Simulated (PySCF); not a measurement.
## Electronic structure of C$_{4}$HCoO$_{4}$ (CoH(CO)4) in real space

The calculation's input:

```
{"job": {"kind": "uv", "xc": "B3LYP", "basis": "def2-SVPD", "ip": false, "nstates": 15}, "charge": 0, "multiplicity": 1}
Co     0.022129    -0.007495     0.067224
H      0.011462     0.002112     1.537008
C      0.039331    -0.015336    -1.721218
O      0.044783    -0.023348    -2.858841
C      1.769225    -0.003542     0.389772
O      2.875272    -0.000922     0.666134
C     -0.872786     1.500095     0.349214
O     -1.449724     2.452222     0.594316
C     -0.869777    -1.514985     0.363328
O     -1.445255    -2.465551     0.617482
```

Launched as:

```sh
OMP_NUM_THREADS=1 python probes_run.py task.json out
```

Geometry: PBE0-D3(BJ)/def2-SVP.

These are results of PySCF, B3LYP/def2-SVPD, SCF density, gas phase, not measurements.

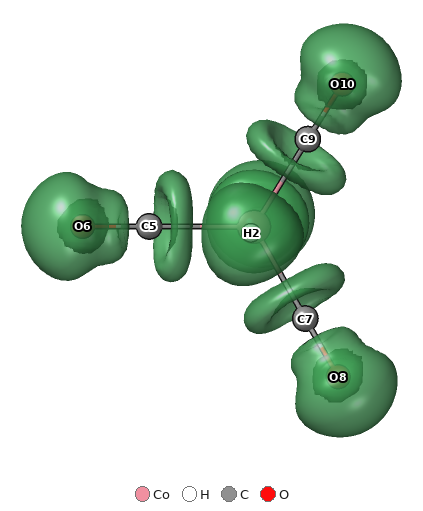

Figure 1. Isosurface of the ELF at 0.75 (green), seen across its widest extent. Core shells and regions of very low density are left out.

> Describe the localisation domains.

At this value the surface marks out one region around a hydrogen nucleus, four lobes of the valence shell of C pointing towards Co (polar bonds) and four regions on O in which the atom's valence shell and bonds are merged. Profiles from the grid: C–O (1.14 Å): the ELF peaks at about 0.85 between the atoms; a multiple bond. C–Co (1.78 Å): the ELF peaks at about 0.90 in the valence shell of C, 0.6 Å from its nucleus, and is about 0.20 at the midpoint.

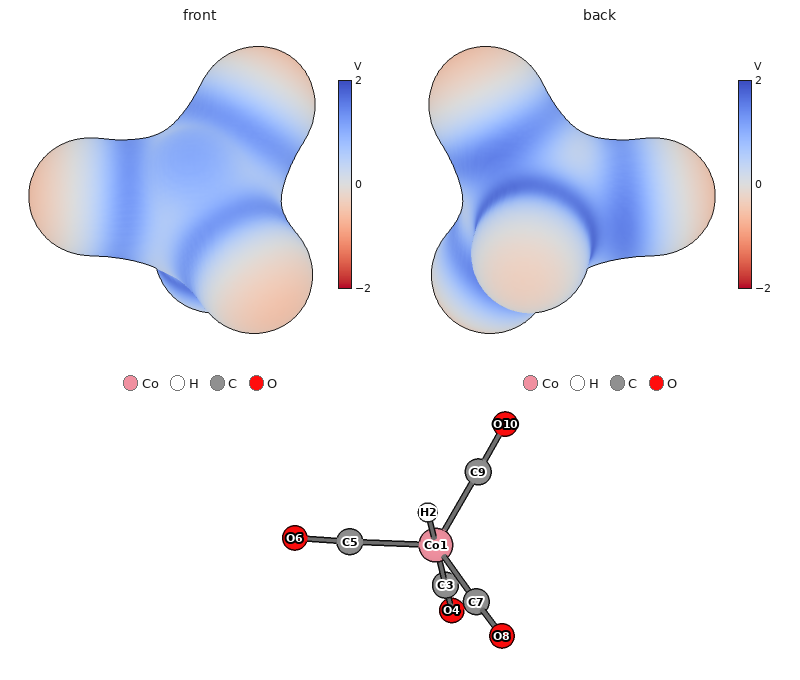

Figure 2. The molecular electrostatic potential painted on the density surface at 0.004 e/bohr³, seen from the front and from behind; the colour scale runs from red (negative) to blue (positive). The bare structure is drawn below in the same view.

> Which sites attract a positive test charge, and which a negative one?

A positive charge is drawn to the negative regions and a negative charge to the positive ones. The most negative region (about −0.5 V) lies over O6, O8 and O10, the most positive (about +1.6 V) over C3.

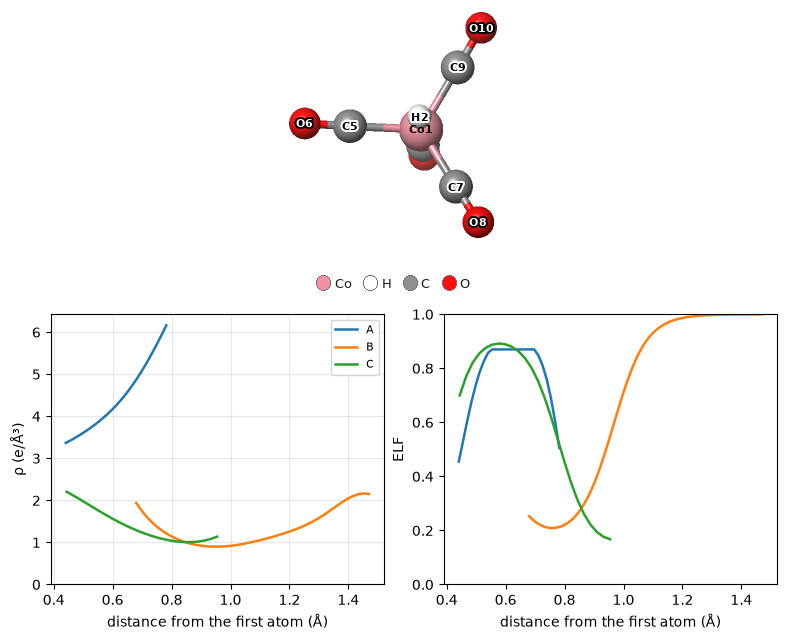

Figure 3. Total electron density and ELF along straight lines between neighbouring atoms. The curves leave out the atomic cores. The structure is drawn too.

> Which curve belongs to which contact (Co–H, C–Co and C–O)? The first atom named is at distance zero.

Curve A: C–O (1.14 Å): the density is about 4 e/Å³ at the midpoint; the ELF peaks at about 0.85 between the atoms (a multiple bond). Curve B: Co–H (1.47 Å): ρ at the midpoint is about 1.5 e/Å³; the ELF climbs to about 1 towards the hydrogen. Curve C: C–Co (1.78 Å): the density is about 1 e/Å³ at the midpoint; the ELF peaks at about 0.90 in the valence shell of C, 0.6 Å from its nucleus, and is about 0.20 at the midpoint.

Run time: the TDDFT B3LYP/def2-SVPD run behind this (10 atoms in its input) took 2.8 min on one thread of Intel Xeon at 2.5 GHz, with a peak memory of 0.95 GiB. The host was shared with other jobs.
